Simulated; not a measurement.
# Bands of 1T-HfS₂ monolayer along high-symmetry lines

1T-HfS₂ monolayer; a = 3.456 Å in the plane. These bands were taken from a PBE calculation with spin–orbit coupling by the program (a plane-wave cutoff of 420 eV and 12 × 12 × 1 k-points). Zero is the top of the valence band.

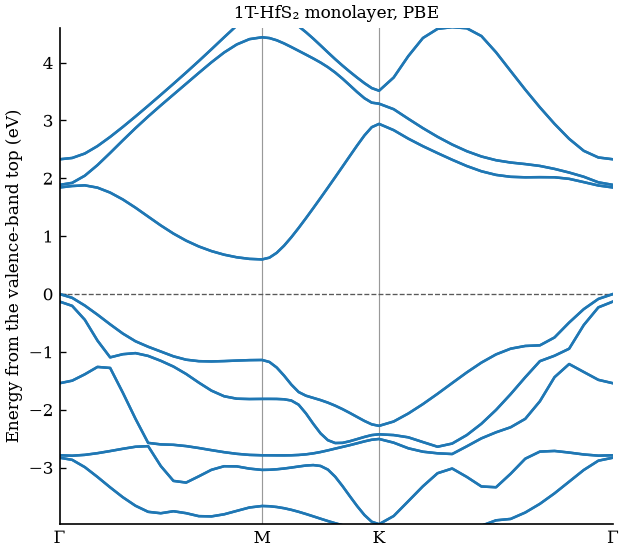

**Where on the path is the highest filled state?** At Γ.

**Where is the bottom of the conduction band?** At M.

**Is the gap on this path direct, and how large is it?** Indirect, 0.60 eV; the smallest vertical gap is 1.74 eV.

PBE as a rule gives too small a gap, so the measured one is probably larger.

Cost of the run (SCF and bands, PBE, spin-orbit, HfS2, 3 atoms, k-mesh 12×12×1, cutoff 420 eV): 2.8 min of wall time on 2 threads of Arm Neoverse N1, shared host.
